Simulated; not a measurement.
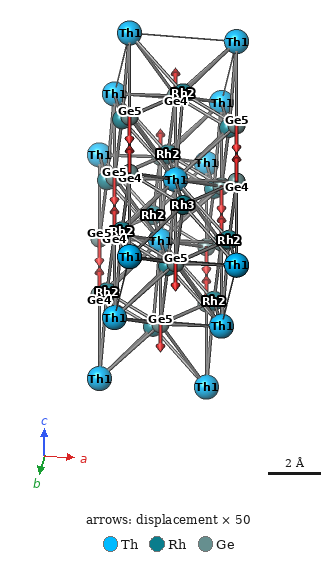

A relaxation of a crystal of ThGe2Rh2 (built on the ThCr2Si2 type) (coarse preliminary run). The starting structure is drawn; red arrows show the displacements (the part carried along by the change of the cell is left out), 50 times their true length.

Style: ball-and-stick. Shown: the conventional cell (2 times the calculation's cell), repeated 1 × 2 × 1 with one cell outlined, from a free direction. Lengths and directions refer to the drawn axes.

Case: volume 18.755 Å^3/atom.

These are results of DFT PBEsol, scalar-relativistic, plane waves, PAW, not measurements.

The input:
```yaml
crystal:
  lattice:
    - [-2.1039668952, 2.1039668952, 5.2959846621]
    - [2.1039668952, -2.1039668952, 5.2959846621]
    - [2.1039668952, 2.1039668952, -5.2959846621]
  atoms:
    - { symbol: Th, position: [0.0, 0.0, 0.0] }
    - { symbol: Rh, position: [0.75, 0.25, 0.5] }
    - { symbol: Rh, position: [0.25, 0.75, 0.5] }
    - { symbol: Ge, position: [0.3742032596, 0.3742032596, 0.0] }
    - { symbol: Ge, position: [0.6257967404, 0.6257967404, 0.0] }
basis:
  ecutwfc: 420
  ecutrho_ratio: 4
kpoints:
  mp_grid: { grid: [6, 6, 6] }
hamiltonian:
  xc: pbesol
scf:
  occupations: { method: gaussian, width: 0.05 }
output:
  forces: true
  stress: true
  eigenvalues: true
relax:
  f_tol: 0.04
  max_steps: 40
  cell: { stress_tol: 0.4, fix: [volume] }
```

Run as
```bash
dft run input.yaml --threads 8 --pin off --max-ram 12288MiB --backend cpu --events-out ev --progress --plain --runs-dir out
```

Q: What happened in the run?

A: The largest moves relative to the cell, 0.027 Å, are those of Ge4 and Ge5. Ge4 goes along +c. Th and Rh stay in place. The drawn cell changes at constant volume: a = b 4.208 → 4.202 Å (−0.1 %), c 10.592 → 10.621 Å (+0.3 %). Some distances before and after: Ge4–Ge5 2.665 → 2.618 Å, Th1–Ge4 3.964 → 4.001 Å, Rh2–Ge4 2.481 → 2.495 Å, Th1–Ge4 (another image) 3.260 → 3.247 Å. The space group stays I4/mmm (No. 139). The energy falls by 2.0 meV per atom in 1 accepted move (2 points after the start). Largest force component: 0.39 eV/Å at the start, 0.0032 eV/Å at the end. Pressure: −7.68 GPa at the start and −8.31 GPa at the end. The SCF was repeated once at an unchanged geometry on a basis and grid sized afresh for the cell, which shifted the energy by less than 0.05 meV per atom at most.

The PBEsol fixed-volume relaxation behind this (5 atoms in its input) took 4.6 s of wall time on 8 threads (processor not recorded). The program was a development build.
